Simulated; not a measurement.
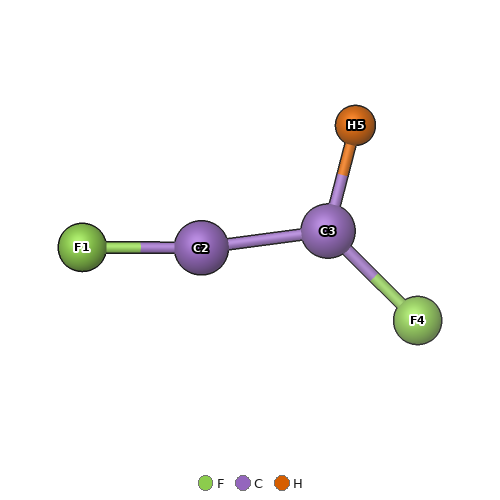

The system is C2HF2, SMILES F[C+]=CF, charge +1; the picture shows the reference structure. Coordinates scanned: (1) bond length C2–C3; (2) angle C2–C3–F4. Nothing is relaxed (all other coordinates rigid). The scan uses a 15 × 15 grid. Points are written as (first, second). Energies: eV, counted from the relaxed molecule at the same level. These are results of an electronic-structure code, RKS PBE0-D4/def2-TZVP, not measurements.

Its coordinates:

```
atom    x (Å)    y (Å)    z (Å)
   F   0.3371  -1.1769   1.5493
   C   0.0618  -0.5039   0.5879
   C  -0.0886   0.3088  -0.4064
   F  -1.0347   0.3181  -1.2750
   H   0.7244   1.0539  -0.4558
```

Range: bond length C2–C3 from 1.138 to 1.616 Å; angle C2–C3–F4 from 82.6 to 172.6°.

What landscape does the calculation give?

The lowest grid point is at (1.309 Å, 127.6°), 0.008 eV from the relaxed molecule at the same level. It is the only kind of minimum in the scanned range. The highest grid point, (1.616 Å, 172.6°), lies 4.26 eV above the lowest. Round the minimum the valley is somewhat tilted: raising bond length C2–C3 shifts the best value of angle C2–C3–F4 downwards (coupling k₁₂/√(k₁₁k₂₂) about 0.3).

```
angle C2–C3–F4 ↓, bond length C2–C3 →  1.138  1.172  1.206  1.240  1.274  1.309  1.343  1.377  1.411  1.445  1.479  1.514  1.548  1.582  1.616
                                172.6   1.24   0.95   0.81   0.80   0.89   1.08   1.32   1.62   1.95   2.32   2.70   3.10   3.50   3.89   4.27
                                166.2   1.09   0.79   0.64   0.61   0.68   0.84   1.06   1.33   1.64   1.97   2.32   2.69   3.05   3.40   3.75
                                159.8   1.00   0.68   0.51   0.46   0.50   0.63   0.82   1.06   1.33   1.63   1.95   2.28   2.61   2.94   3.26
                                153.3   0.96   0.61   0.41   0.33   0.34   0.44   0.60   0.80   1.04   1.31   1.60   1.91   2.21   2.52   2.82
                                146.9   0.94   0.56   0.33   0.22   0.20   0.27   0.40   0.58   0.79   1.04   1.30   1.59   1.88   2.17   2.46
                                140.5   0.95   0.54   0.28   0.14   0.10   0.14   0.24   0.39   0.59   0.81   1.06   1.33   1.60   1.88   2.17
                                134.0   0.99   0.55   0.26   0.10   0.03   0.04   0.13   0.26   0.43   0.64   0.88   1.13   1.40   1.67   1.95
                                127.6   1.05   0.60   0.29   0.10   0.01   0.01   0.07   0.19   0.35   0.55   0.77   1.02   1.27   1.54   1.82
                                121.2   1.16   0.68   0.36   0.15   0.05   0.03   0.08   0.19   0.34   0.53   0.74   0.98   1.23   1.50   1.77
                                114.8   1.29   0.81   0.47   0.26   0.15   0.12   0.16   0.26   0.40   0.58   0.79   1.03   1.28   1.53   1.80
                                108.3   1.46   0.97   0.63   0.42   0.31   0.28   0.32   0.41   0.55   0.73   0.94   1.17   1.41   1.67   1.93
                                101.9   1.65   1.17   0.83   0.62   0.52   0.49   0.54   0.64   0.78   0.96   1.17   1.40   1.65   1.90   2.16
                                 95.5   1.87   1.39   1.07   0.87   0.77   0.76   0.82   0.93   1.09   1.27   1.49   1.73   1.98   2.24   2.50
                                 89.0   2.10   1.64   1.33   1.15   1.07   1.08   1.15   1.28   1.46   1.66   1.89   2.15   2.41   2.68   2.94
                                 82.6   2.37   1.93   1.63   1.47   1.41   1.43   1.53   1.68   1.87   2.10   2.35   2.63   2.91   3.19   3.48
```

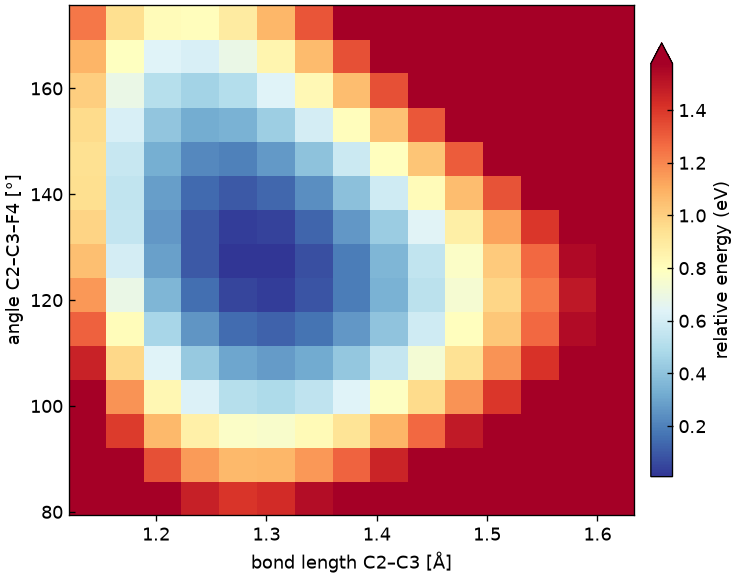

Drawn: one coloured cell a grid point, one colour for all values above the top of the scale.

Each point was launched as `dft run input.yaml --threads 1 --pin off --max-ram 2560MiB --backend cpu --events-out ev --progress --plain --runs-dir out`. The whole map (225 points run) took 5.7 min on 1 thread of Intel(R) Xeon(R) 6975P-C (Granite Rapids) (shared host).
